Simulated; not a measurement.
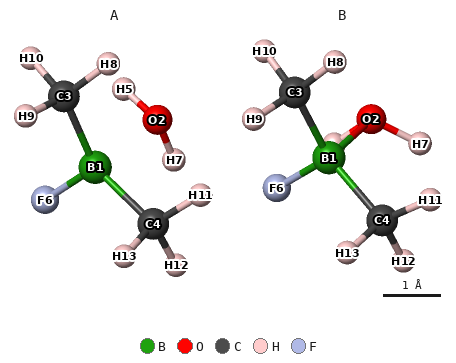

Two geometries of C2H8BFO (started from a transition state, displaced along its imaginary mode), drawn at one scale. One is the start of a relaxation, the other its converged end. A ball-and-stick model, seen from a free direction.

All numbers below come from RKS PBE0-D4/def2-TZVP. Settings: force threshold 0.005 eV/Å; at most 200 steps.

### Which geometry has the lower energy?

Structure A is the relaxed one. The energy falls by 0.968 eV in 31 accepted moves (37 points after the start). The largest force component goes from 7.1 to 0.0025 eV/Å. The line search rejected the trial steps at points 5, 8, 15, 17, 28, 31 of the run. The forces were under the threshold at step 29, but the run went on from there. The atom that moves furthest after the best rigid fit is H5 (1.03 Å). Largest moves by element: H 1.03 Å, O 0.27 Å, F 0.23 Å, B 0.21 Å, C 0.11 Å. Among the contacts that change: B1–H5 1.667 → 2.324 Å, B1–O2 1.651 → 1.882 Å, O2–H5 0.868 → 0.964 Å, B1–C4 1.601 → 1.584 Å. Bond angles that change, for instance: H5–O2–H7 112.6° → 105.9°, B1–C3–H8 116.1° → 112.8°, B1–C3–H10 110.9° → 113.0°. The run took 63 s on 8 threads of Arm Neoverse V1 (shared host).
